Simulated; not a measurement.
Consider this structure.

```
Ir
1.0
     2.73697    0.00000    0.00000
     0.00000    2.73697    0.00000
     0.00000    0.00000   26.61197
Ir
7
Direct
  0.50000 0.50000 0.28183
  0.00000 0.00000 0.35455
  0.50000 0.50000 0.42728
  0.00000 0.00000 0.50000
  0.50000 0.50000 0.57272
  0.00000 0.00000 0.64545
  0.50000 0.50000 0.71817
```

Before looking at a picture, describe the arrangement of atoms.

The element is iridium. The cell holds seven atoms. Neighbours within bonding distance: Ir 8 to 12 (mean 10.9). The contacts within bonding distance build Ir layers parallel to (001).

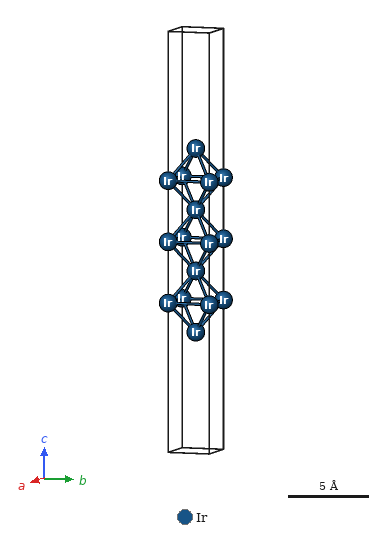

The crystal in a ball-and-stick representation, seen slightly off an axis. Atoms at the boundary of the simulation cell (the box) are drawn once for each face, edge or corner they touch. Colours: iridium blue.

The structure comes from the standard structure of this element; a slab was cut from it. Earlier steps of the study may have refined or changed the cell and positions. An electronic-structure calculation with the program was run on it.

At this level of theory the cell isn't at rest (forces up to 0.9 eV/Å), so its distances can differ from those at equilibrium, the more so the softer the solid.

Run time: a run of the PBE single point behind this (7 atoms in its input) took 28 s (wall time) on 2 threads of Arm Neoverse V1, with a peak memory of 0.61 GiB. Command: `dft run input.yaml --threads 2 --pin off --max-ram 5632MiB --backend cpu --events-out ev --progress --plain --runs-dir out`. The host was shared, so the time is rough. The program was a development build.
